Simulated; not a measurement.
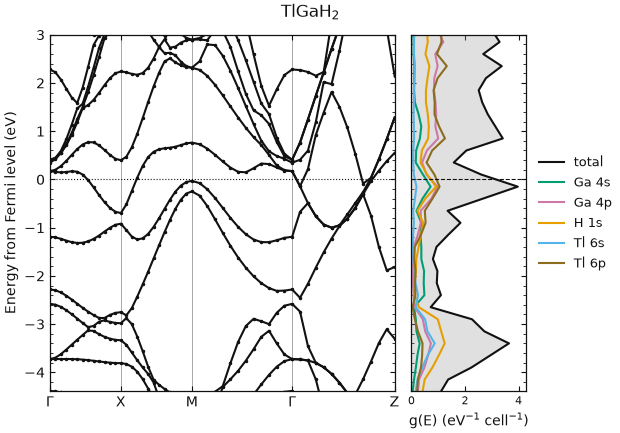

Figure made from data computed with an electronic-structure code.

Band structure and density of states. Energies are counted from the Fermi level. The partial curves are projected on Löwdin-orthogonalised atomic shells.

Input of the run:

```
crystal:
  lattice:
    - [0.0, 0.0, 5.494883]
    - [3.37337, -3.37337, 2.747442]
    - [3.37337, 3.37337, -2.747442]
  atoms:
    - { symbol: Ga, position: [0.75, 0.5, 0.5] }
    - { symbol: Ga, position: [0.25, 0.5, 0.5] }
    - { symbol: H, position: [0.67, 0.5, 0.84] }
    - { symbol: H, position: [0.17, 0.16, 0.5] }
    - { symbol: H, position: [0.33, 0.5, 0.16] }
    - { symbol: H, position: [0.83, 0.84, 0.5] }
    - { symbol: Tl, position: [0.25, 0.0, 0.0] }
    - { symbol: Tl, position: [0.75, 0.0, 0.0] }
  symmetry: { tolerance: 0.0003 }
kpoints:
  mp_grid: { grid: [8, 7, 7], shift: [0, 0, 0] }
  band_path:
    path:
      - [0.0, 0.0, 0.0]
      - [0.0, 0.0, 0.5]
      - [0.0, 0.5, 0.5]
      - [0.0, 0.0, 0.0]
      - [0.83166447, 0.41583224, -0.41583224]
    npoints: 13
magnetization:
  spin_polarized: false
scf:
  occupations: { method: fermi_dirac }
  lower_state_search: "off"
  max_iter: 200
hamiltonian:
  pseudopotentials: { kind: paw }
  xc: pbe
basis:
  ecutwfc: 420
  fft_grid_basis: typed
output:
  forces: true
  stress: true
  eigenvalues: true
  bader: true
  populations: true
  elf: true
  write_potential: true
  volumetric_format: npy
  dos:
    e_range: [-12, 8]
    de: 0.05
    projected: { site_lists: { Ga: [Ga], H: [H], Tl: [Tl] } }
checkpoint:
  read: saved_state
```

**Metal, semiconductor or insulator?**

A metal: 3 bands cross the Fermi level along this path.

**Which levels at X lie nearest to the Fermi level?**

At X the nearest levels lie 0.70 eV below and 0.40 eV above the Fermi level.

**What carries the states at the Fermi level?**

By projected weight, the states within 0.3 eV of the Fermi level are Tl 6p (30 %), Ga 4p (25 %), H 1s (25 %) and Ga 4s (20 %).

**What is the density of states at the Fermi level?**

The density of states at the Fermi level is about 3.3 per eV and cell (mean within 0.25 eV), or 0.41 per atom.

The structure was built from a prototype or by substitution, so it need not be a known phase. The atoms aren't at rest in this cell (largest force 0.5 eV/Å), so the relaxed material can differ. Spin-orbit coupling is left out, which matters for Tl.

Cost: the run behind this (8 atoms in its input) took 80 s of wall time on one thread (processor not recorded). The program was a development build.
